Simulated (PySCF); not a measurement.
System: C3H5FOS2···C2H4GaO (charge −1).

```yaml
atoms:
  - { symbol: O, position_ang: [-2.5052, 1.1789, -1.2990] }
  - { symbol: C, position_ang: [-2.3544, 0.0808, -0.8297] }
  - { symbol: C, position_ang: [-1.0591, -0.6304, -0.6787] }
  - { symbol: S, position_ang: [-0.8535, -0.8377, 1.1296] }
  - { symbol: S, position_ang: [0.3754, 0.8585, 1.4563] }
  - { symbol: C, position_ang: [2.0117, 0.1290, 1.1465] }
  - { symbol: F, position_ang: [2.4161, 0.2618, -0.1562] }
  - { symbol: H, position_ang: [-3.2026, -0.4922, -0.4064] }
  - { symbol: H, position_ang: [-0.2156, -0.0700, -1.0779] }
  - { symbol: H, position_ang: [-1.1068, -1.6422, -1.0816] }
  - { symbol: H, position_ang: [2.7462, 0.6469, 1.7658] }
  - { symbol: H, position_ang: [1.9664, -0.9393, 1.3689] }
  - { symbol: C, position_ang: [-2.4859, -3.1430, 1.9939] }
  - { symbol: C, position_ang: [-3.3310, -4.1707, 1.8380] }
  - { symbol: Ga, position_ang: [-3.1925, -3.9140, -0.1312] }
  - { symbol: O, position_ang: [-2.0465, -2.5680, 0.8423] }
  - { symbol: H, position_ang: [-2.0930, -2.6967, 2.9086] }
  - { symbol: H, position_ang: [-3.7254, -4.6901, 2.7053] }
  - { symbol: H, position_ang: [-2.2396, -4.7684, -1.0463] }
  - { symbol: H, position_ang: [-4.2593, -3.1387, -0.9847] }
```

Geometry: GFN2-xTB.

Level of theory: PBE0-D3(BJ)/def2-SVPD, SCF density, gas phase in PySCF.

**Predict the electron density and electron localisation function between the atoms.**

S4···O16 (2.12 Å): the density falls to about 0.48 e/Å³ on the way; the ELF peaks at about 0.90 in the valence shell of O, 0.6 Å from its nucleus, and is about 0.30 at the midpoint.
C–C (1.34 Å): ρ is about 2.3 e/Å³ halfway; the ELF peaks at about 0.90 between the atoms; a short, multiple covalent bond.
C–Ga (1.99 Å): ρ is about 0.7 e/Å³ halfway; the ELF peaks at about 0.85 in the valence shell of C, 0.7 Å from its nucleus, and is about 0.50 at the midpoint.

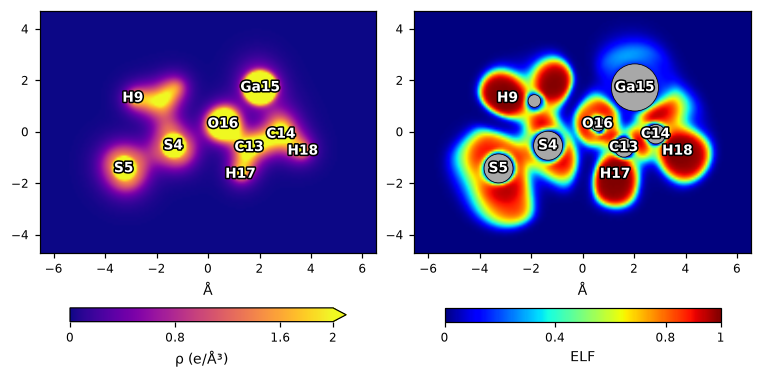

Computed electron density and electron localisation function on the plane of atoms Ga15, C13 and H17, in this order. Grey discs cover the atomic cores in the ELF map. 

Cost: the PySCF run behind this (20 atoms in its input) took 2.8 min of wall time on one thread of Intel Xeon Platinum 8488C, with a peak memory of 0.91 GiB. The host was shared with other jobs, which can slow a run.
